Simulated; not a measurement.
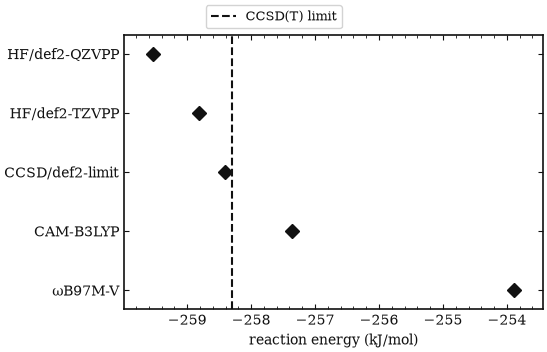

Electronic reaction energy of C₃H₉FTi ([CH3][Ti]([CH3])([CH3])[F]) + C₂H₄ClF (CC(F)Cl) → C₂H₆F₂Ti ([CH3][Ti]([CH3])([F])[F]) + C₃H₇Cl (CC(C)Cl) (SMILES in brackets) at several levels (functionals in def2-TZVPP unless a basis is named), isolated molecules at PBE0-D4 triple-zeta geometries, minima by their frequencies, no zero-point or thermal terms. The line is frozen-core CCSD(T) at the basis limit (MP2 extrapolated from triple and quadruple zeta, plus CCSD(T) less MP2 in a smaller set). No dispersion term is added to CAM-B3LYP.

Q: What do zero-point energy and temperature add?

A: Zero-point change 11.6 kJ/mol; at 298.15 K and 1 bar the CCSD(T) limit plus thermal terms gives an enthalpy of reaction of −249.2 and a free energy of −243.4 kJ/mol (harmonic PBE0-D4 modes, ideal gas).

Q: Give the values.

A:
| level | kJ/mol | less CCSD(T) limit |
| --- | --- | --- |
| HF/def2-QZVPP | −259.5 | −1.2 |
| HF/def2-TZVPP | −258.8 | −0.5 |
| CCSD/def2-limit | −258.4 | −0.1 |
| CAM-B3LYP | −257.4 | 0.9 |
| ωB97M-V | −253.9 | 4.4 |
| CCSD(T) limit | −258.3 | 0.0 |

Known limits of this run: no scalar relativity up to krypton; outer-core shells are correlated without core-valence functions, which makes the correlated values less sure.
